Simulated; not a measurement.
**N: molecular dynamics (part 1 of 2)**

N (disordered cell, 16 atoms in the cell), computed with DFT PBE-D3(BJ), scalar-relativistic, plane waves, PAW.

The run did not end well. One setting was made poor on purpose. It belongs to a series of runs on one base structure; here: dynamics from the last frame of the run before.

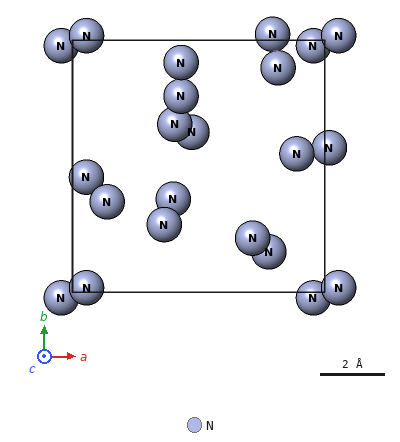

Fig. 1: The structure as given in the input (spheres-only view of the cell of the calculation, along the c axis).

## The input
```yaml
accuracy: low
crystal:
  lattice:
    - [7.991658, 0.0, 0.0]
    - [0.0, 7.991658, 0.0]
    - [0.0, 0.0, 7.991658]
  atoms:
    - { symbol: "N", position: [0.43104243, 0.91109921, 0.87833341] }
    - { symbol: "N", position: [0.43063409, 0.77754905, 0.83101928] }
    - { symbol: "N", position: [1.0556426, 0.01770377, 0.1013828] }
    - { symbol: "N", position: [0.95577102, -0.0223281, 0.02021935] }
    - { symbol: "N", position: [0.36421343, 0.2682136, 0.18375155] }
    - { symbol: "N", position: [0.3997117, 0.36924563, 0.08668326] }
    - { symbol: "N", position: [0.7144051, 0.21445867, 0.7731222] }
    - { symbol: "N", position: [0.77878867, 0.16025337, 0.66310378] }
    - { symbol: "N", position: [0.79363187, 0.02332336, 0.41753275] }
    - { symbol: "N", position: [0.81563429, -0.10989445, 0.44193162] }
    - { symbol: "N", position: [1.0192546, 0.57293963, 0.16791204] }
    - { symbol: "N", position: [0.89009971, 0.54883592, 0.20409493] }
    - { symbol: "N", position: [0.13765608, 0.35870206, 0.78607049] }
    - { symbol: "N", position: [0.05543374, 0.45635758, 0.72875677] }
    - { symbol: "N", position: [0.40568058, 0.66605145, 0.48535668] }
    - { symbol: "N", position: [0.47393062, 0.63443953, 0.37067223] }
basis:
  ecutwfc: 420.0
kpoints:
  mp_grid: { grid: [1, 1, 1] }
hamiltonian:
  xc: pbe
  dispersion: d3bj
scf:
  occupations: { method: fermi_dirac, width: 0.02 }
  lower_state_search: "off"
  max_iter: 94
md:
  timestep: 4
  n_steps: 200
  ensemble: nve
  temperature: 1500.0
  initial_velocities: maxwell_boltzmann
  seed: 482705
```

Run as:
```bash
dft run input.yaml --threads 1 --pin off --max-ram 3072MiB --backend cpu --events-out ev --progress --plain --runs-dir out
```

## Output
```
Warning: md: disabling space-group detection — thermal motion breaks the input geometry's symmetry, so no spatial operation reduces the k-mesh or symmetrises the density; time reversal is kept, so that k and −k are solved as one point where they differ and the mesh holds both, and exact exchange and, on two spinor components, a DFT+U term hold to it where the run has them: on two components no moment then forms, and a state that bears one, which a typed moment (crystal.atoms[].spin; refused beside efield: under a hybrid functional) reaches, can lie lower, under hf by electronvolts; crystal.symmetry.detect: false (a key that needs symmetry detection or time reversal refuses this as the deck is read) with time_reversal: false beside it drops time reversal too
Engine: dft, aarch64-unknown-linux-gnu
Pseudopotentials: kind: paw
Pseudopotential: N, paw, valence charge 5, recommended cutoff 420 eV (normal), N.paw
Functional definition: PBE
  parameter kappa = 0.804
  parameter beta = 0.06672455060314922
  exchange = pbe_x(kappa = kappa, mu = beta*pi^2/3)
  correlation = pbe_c(beta = beta)
Crystal: 16 atoms, lattice volume = 510.400 Å³
Basis set: ecut = 420 eV, 9939 PW (Γ), exchange–correlation on 108×108×108 points (8 copies of the dense FFT grid, shifted against one another)
Bands: 56, of which v1, the nominal top of the filled ones, is band 40 counted from 1 (39 counted from 0)
Symmetry: 1 space group operations
k-points: 1
Non-local potential: N, projectors of the file, l = 0: 2, l = 1: 2, l = 2: 1
PAW form: soft (Blöchl's): semilocal exchange-correlation on the pseudo side does not see the compensation charge
PAW one-centre angular grid: N, 110 points (default); XC on 64 Gauss nodes
Initial density: superposition of atomic densities (neutral atoms: chi_scale 0, normalization atom), corrected by the library's trained network
Initial wavefunctions: pseudopotential atomic-orbital guess
Functional: x = pbe(κ = 0.804, μ = 0.2195149727645171), c = pbe(β = 0.06672455060314922)
SCF iter   1: F=—  HF=-6143.822846 eV  |F-HF|=—  |Δ(HF+E_count)|=         —  Δρ=4.52e-3  dr2=9.74e-2  ethr=1.77e-3  ⟨swp⟩=7.0  Hψ=238  notcnv=0
preconditioner: auto → Resta (q_TF=auto, 2.003 Å⁻¹)  ε∞=2.3  [insulator: Δε(μ)=6.809 eV  Ē_g=12.918 eV  σ=0.020 eV  W_gap=1.00  n_scr=80 (ndim 8)  ℏωp=14.7 eV  f_vac=0.465  D(μ)=0.00/eV (n_scr^D=0)  ε∞_Penn≈2.3  vacuum switching on, ρ_ref=1.2e-2 e/Å³]
SCF iter   2: F=—  HF=-6143.902513 eV  |F-HF|=—  |Δ(HF+E_count)|=   7.97e-2  Δρ=2.42e-3  dr2=2.57e-2  ethr=1.22e-4  ⟨swp⟩=2.0  Hψ=93  notcnv=0  defer=12
SCF iter   3: F=—  HF=-6143.928380 eV  |F-HF|=—  |Δ(HF+E_count)|=   2.59e-2  Δρ=1.65e-3  dr2=1.46e-2  ethr=3.21e-5  ⟨swp⟩=3.0  Hψ=89  notcnv=0  defer=12
SCF iter   4: F=—  HF=-6143.927165 eV  |F-HF|=—  |Δ(HF+E_count)|=   1.22e-3  Δρ=4.65e-4  dr2=8.67e-4  ethr=1.83e-5  ⟨swp⟩=2.0  Hψ=84  notcnv=0  defer=12
SCF iter   5: F=—  HF=-6143.927337 eV  |F-HF|=—  |Δ(HF+E_count)|=   1.72e-4  Δρ=4.91e-4  dr2=1.35e-3  ethr=1.08e-6  ⟨swp⟩=2.0  Hψ=78  notcnv=0  defer=12
SCF iter   6: F=—  HF=-6143.927077 eV  |F-HF|=—  |Δ(HF+E_count)|=   2.60e-4  Δρ=3.93e-5  dr2=4.57e-6  ethr=1.08e-6  ⟨swp⟩=2.0  Hψ=77  notcnv=0  defer=12
SCF iter   7: F=—  HF=-6143.927568 eV  |F-HF|=—  |Δ(HF+E_count)|=   4.91e-4  Δρ=2.33e-5  dr2=2.57e-6  ethr=5.71e-9  ⟨swp⟩=2.0  Hψ=90  notcnv=0  defer=12
SCF iter   8: F=—  HF=-6143.927568 eV  |F-HF|=—  |Δ(HF+E_count)|=   8.99e-8  Δρ=1.84e-5  dr2=1.75e-6  ethr=3.21e-9  ⟨swp⟩=3.0  Hψ=83  notcnv=0  defer=12
SCF iter   9: F=—  HF=-6143.927568 eV  |F-HF|=—  |Δ(HF+E_count)|=   2.43e-7  Δρ=7.74e-6  dr2=3.20e-7  ethr=2.19e-9  ⟨swp⟩=2.0  Hψ=47  notcnv=0  defer=12
SCF iter  10: F=—  HF=-6143.927568 eV  |F-HF|=—  |Δ(HF+E_count)|=   5.13e-8  Δρ=2.37e-6  dr2=3.10e-8  ethr=4.00e-10  ⟨swp⟩=2.0  Hψ=58  notcnv=0  defer=12
SCF iter  11: F=-6143.927568 eV  HF=-6143.927568 eV  |F-HF|=3.46e-11  |Δ(HF+E_count)|=   3.51e-9  Δρ=3.30e-7  dr2=3.44e-10  ethr=2.00e-11  ⟨swp⟩=4.0  Hψ=170  notcnv=0
SCF 1 converged in 11 iterations: F = -6143.927568 eV  dr2 = 3.44e-10
  greatest PAW one-centre occupation: 0.861 electrons in one spin orbital (limit 2), on the N atom at site 8 (counted from 0), in its partial waves of l = 0
md step     0: t =     0.00 fs  T =  1500.0 K  F+E_penalty+E_count = -6143.92756779 eV  E_kin = 2.908350 eV  conserved = -6141.01921782 eV  (11 SCF iters)
Initial density: handed on by an earlier stage of this run
Initial wavefunctions: those handed on with the density
iter 1 solved again at ethr=9.94e-4 eV; its pass at ethr=3.10e-3 eV (dr2=7.95e-1 eV) is discarded
SCF iter   1: F=—  HF=-6143.081583 eV  |F-HF|=—  |Δ(HF+E_count)|=         —  Δρ=2.00e-2  dr2=8.07e-1  ethr=9.94e-4  ⟨swp⟩=1.0  Hψ=280  notcnv=0
preconditioner: auto → Resta (q_TF=auto, 2.003 Å⁻¹)  ε∞=2.5  [insulator: Δε(μ)=7.288 eV  Ē_g=11.104 eV  σ=0.020 eV  W_gap=1.00  n_scr=80 (ndim 8)  ℏωp=13.6 eV  f_vac=0.455  D(μ)=0.00/eV (n_scr^D=0)  ε∞_Penn≈2.5]
SCF iter   2: F=—  HF=-6142.870505 eV  |F-HF|=—  |Δ(HF+E_count)|=   2.11e-1  Δρ=8.49e-3  dr2=1.18e-1  ethr=9.94e-4  ⟨swp⟩=3.0  Hψ=145  notcnv=0
SCF iter   3: F=—  HF=-6142.868445 eV  |F-HF|=—  |Δ(HF+E_count)|=   2.06e-3  Δρ=3.93e-3  dr2=6.80e-2  ethr=1.47e-4  ⟨swp⟩=2.0  Hψ=108  notcnv=0  defer=12
SCF iter   4: F=—  HF=-6142.855692 eV  |F-HF|=—  |Δ(HF+E_count)|=   1.28e-2  Δρ=1.14e-3  dr2=2.27e-3  ethr=8.50e-5  ⟨swp⟩=2.0  Hψ=84  notcnv=0  defer=12
SCF iter   5: F=—  HF=-6142.856197 eV  |F-HF|=—  |Δ(HF+E_count)|=   5.05e-4  Δρ=5.29e-4  dr2=1.47e-3  ethr=2.84e-6  ⟨swp⟩=2.0  Hψ=84  notcnv=0  defer=12
SCF iter   6: F=—  HF=-6142.855927 eV  |F-HF|=—  |Δ(HF+E_count)|=   2.70e-4  Δρ=9.08e-5  dr2=4.22e-5  ethr=1.84e-6  ⟨swp⟩=2.0  Hψ=75  notcnv=0  defer=12
SCF iter   7: F=—  HF=-6142.855998 eV  |F-HF|=—  |Δ(HF+E_count)|=   7.08e-5  Δρ=6.47e-5  dr2=2.09e-5  ethr=5.28e-8  ⟨swp⟩=2.0  Hψ=83  notcnv=0  defer=12
SCF iter   8: F=—  HF=-6142.856005 eV  |F-HF|=—  |Δ(HF+E_count)|=   7.71e-6  Δρ=3.11e-5  dr2=4.70e-6  ethr=2.61e-8  ⟨swp⟩=2.0  Hψ=83  notcnv=0  defer=12
SCF iter   9: F=—  HF=-6142.856458 eV  |F-HF|=—  |Δ(HF+E_count)|=   4.53e-4  Δρ=7.75e-6  dr2=3.44e-7  ethr=5.88e-9  ⟨swp⟩=2.0  Hψ=78  notcnv=0  defer=12
SCF iter  10: F=—  HF=-6142.856458 eV  |F-HF|=—  |Δ(HF+E_count)|=   7.12e-8  Δρ=9.43e-6  dr2=4.82e-7  ethr=4.30e-10  ⟨swp⟩=2.0  Hψ=83  notcnv=0  defer=12
SCF iter  11: F=—  HF=-6142.856458 eV  |F-HF|=—  |Δ(HF+E_count)|=   8.52e-8  Δρ=2.91e-6  dr2=4.97e-8  ethr=4.30e-10  ⟨swp⟩=2.0  Hψ=77  notcnv=0  defer=12
SCF iter  12: F=-6142.856458 eV  HF=-6142.856458 eV  |F-HF|=6.73e-9  |Δ(HF+E_count)|=   8.88e-9  Δρ=1.23e-6  dr2=8.35e-9  ethr=2.00e-11  ⟨swp⟩=4.0  Hψ=172  notcnv=0
SCF 2 converged in 12 iterations: F = -6142.856458 eV  dr2 = 8.35e-9
  greatest PAW one-centre occupation: 0.867 electrons in one spin orbital (limit 2), on the N atom at site 8 (counted from 0), in its partial waves of l = 0
md step     1: t =     4.00 fs  T =  1505.2 K  F+E_penalty+E_count = -6142.85645790 eV  E_kin = 2.918392 eV  conserved = -6139.93806638 eV  (12 SCF iters, 3 dispersion substeps)
[... from here on the SCF iterations and repeated set-up lines of each step are left out, up to the last step ...]
md step     2: t =     8.00 fs  T =  1352.4 K  F+E_penalty+E_count = -6140.28594688 eV  E_kin = 2.622217 eV  conserved = -6137.66372947 eV  (14 SCF iters, 3 dispersion substeps)
md step     3: t =    12.00 fs  T =  2111.3 K  F+E_penalty+E_count = -6142.38414957 eV  E_kin = 4.093565 eV  conserved = -6138.29058410 eV  (13 SCF iters, 3 dispersion substeps)
md step     4: t =    16.00 fs  T =  3387.8 K  F+E_penalty+E_count = -6135.31104417 eV  E_kin = 6.568597 eV  conserved = -6128.74244680 eV  (13 SCF iters, 3 dispersion substeps)
md step     5: t =    20.00 fs  T = 11227.9 K  F+E_penalty+E_count = -6120.84313866 eV  E_kin = 21.769716 eV  conserved = -6099.07342263 eV  (22 SCF iters, 3 dispersion substeps)
md step     6: t =    24.00 fs  T =  6617.3 K  F+E_penalty+E_count = -6106.83480346 eV  E_kin = 12.830202 eV  conserved = -6094.00460150 eV  (25 SCF iters, 3 dispersion substeps)
md step     7: t =    28.00 fs  T =  3353.8 K  F+E_penalty+E_count = -6098.99294657 eV  E_kin = 6.502610 eV  conserved = -6092.49033660 eV  (29 SCF iters, 3 dispersion substeps)
md step     8: t =    32.00 fs  T =  6143.4 K  F+E_penalty+E_count = -6097.69309050 eV  E_kin = 11.911489 eV  conserved = -6085.78160109 eV  (33 SCF iters, 3 dispersion substeps)
md step     9: t =    36.00 fs  T = 14149.4 K  F+E_penalty+E_count = -6084.84880256 eV  E_kin = 27.434183 eV  conserved = -6057.41461943 eV  (32 SCF iters, 3 dispersion substeps)
md step    10: t =    40.00 fs  T = 82636.7 K  F+E_penalty+E_count = -6098.07659730 eV  E_kin = 160.224328 eV  conserved = -5937.85226959 eV  (52 SCF iters, 7 dispersion substeps)
md step    11: t =    44.00 fs  T = 223708.6 K  F+E_penalty+E_count = -6039.52439820 eV  E_kin = 433.748555 eV  conserved = -5605.77584292 eV  (31 SCF iters, 13 dispersion substeps)
md step    12: t =    48.00 fs  T = 786721.2 K  F+E_penalty+E_count = -6068.18009136 eV  E_kin = 1525.373679 eV  conserved = -4542.80641219 eV  (81 SCF iters, 11 dispersion substeps)
md step    13: t =    52.00 fs  T = 834543.6 K  F+E_penalty+E_count = -6086.41972516 eV  E_kin = 1618.096523 eV  conserved = -4468.32320201 eV  (36 SCF iters)
md step    14: t =    56.00 fs  T = 827067.7 K  F+E_penalty+E_count = -6067.18522934 eV  E_kin = 1603.601643 eV  conserved = -4463.58358672 eV  (28 SCF iters)
md step    15: t =    60.00 fs  T = 589725537.9 K  F+E_penalty+E_count = -4064.38636422 eV  E_kin = 1143418.836009 eV  conserved = 1139354.44964488 eV  (50 SCF iters)
md step    16: t =    64.00 fs  T = 2350767265.7 K  F+E_penalty+E_count = -6066.21523300 eV  E_kin = 4557902.613745 eV  conserved = 4551836.39851204 eV  (49 SCF iters)
md step    17: t =    68.00 fs  T = 2350545145.8 K  F+E_penalty+E_count = -6075.21410057 eV  E_kin = 4557471.945485 eV  conserved = 4551396.73138468 eV  (72 SCF iters)
md step    18: t =    72.00 fs  T = 2351100292.4 K  F+E_penalty+E_count = -6075.51313435 eV  E_kin = 4558548.319338 eV  conserved = 4552472.80620330 eV  (28 SCF iters)
md step    19: t =    76.00 fs  T = 2352097636.4 K  F+E_penalty+E_count = -5959.60843588 eV  E_kin = 4560482.069599 eV  conserved = 4554522.46116312 eV  (46 SCF iters)
md step    20: t =    80.00 fs  T = 2354041508.5 K  F+E_penalty+E_count = -5983.28437626 eV  E_kin = 4564251.043055 eV  conserved = 4558267.75867920 eV  (27 SCF iters)
md step    21: t =    84.00 fs  T = 2355117254.6 K  F+E_penalty+E_count = -6064.39722408 eV  E_kin = 4566336.807270 eV  conserved = 4560272.41004560 eV  (28 SCF iters)
md step    22: t =    88.00 fs  T = 2355437154.5 K  F+E_penalty+E_count = -6078.71714938 eV  E_kin = 4566957.061060 eV  conserved = 4560878.34391072 eV  (26 SCF iters)
md step    23: t =    92.00 fs  T = 2452844086.8 K  F+E_penalty+E_count = -5704.46272631 eV  E_kin = 4755819.360608 eV  conserved = 4750114.89788176 eV  (46 SCF iters)
md step    24: t =    96.00 fs  T = 2582726150.5 K  F+E_penalty+E_count = -5544.94187476 eV  E_kin = 5007647.691917 eV  conserved = 5002102.75004213 eV  (39 SCF iters)
md step    25: t =   100.00 fs  T = 2628954678.5 K  F+E_penalty+E_count = -6064.49252985 eV  E_kin = 5097280.184102 eV  conserved = 5091215.69157240 eV  (69 SCF iters)
md step    26: t =   104.00 fs  T = 2631332876.8 K  F+E_penalty+E_count = -5893.12073700 eV  E_kin = 5101891.272765 eV  conserved = 5095998.15202822 eV  (38 SCF iters)
md step    27: t =   108.00 fs  T = 2637454594.0 K  F+E_penalty+E_count = -6071.77220555 eV  E_kin = 5113760.670114 eV  conserved = 5107688.89790823 eV  (58 SCF iters)
md step    28: t =   112.00 fs  T = 2638961352.9 K  F+E_penalty+E_count = -5951.13044285 eV  E_kin = 5116682.124811 eV  conserved = 5110730.99436843 eV  (25 SCF iters)
md step    29: t =   116.00 fs  T = 2642019242.5 K  F+E_penalty+E_count = -6072.89391618 eV  E_kin = 5122611.067024 eV  conserved = 5116538.17310767 eV  (58 SCF iters)
md step    30: t =   120.00 fs  T = 2642407797.4 K  F+E_penalty+E_count = -6087.54353804 eV  E_kin = 5123364.436132 eV  conserved = 5117276.89259376 eV  (46 SCF iters)
md step    31: t =   124.00 fs  T = 2640669392.8 K  F+E_penalty+E_count = -6082.39269693 eV  E_kin = 5119993.843389 eV  conserved = 5113911.45069185 eV  (36 SCF iters)
SCF 33 converged in 24 iterations: F = -6089.122958 eV  dr2 = 7.07e-9
md step    32: t =   128.00 fs  T = 2639461410.8 K  F+E_penalty+E_count = -6089.12295823 eV  E_kin = 5117651.687064 eV  conserved = 5111562.56410615 eV  (24 SCF iters)
```

Run time: the PBE-D3(BJ) dynamics run behind this (16 atoms in its input) was stopped at its time limit after 37 min of wall time on one thread of Arm Neoverse V2, with a peak memory of 0.47 GiB. The host was shared, so the time is rough. The program was a development build.
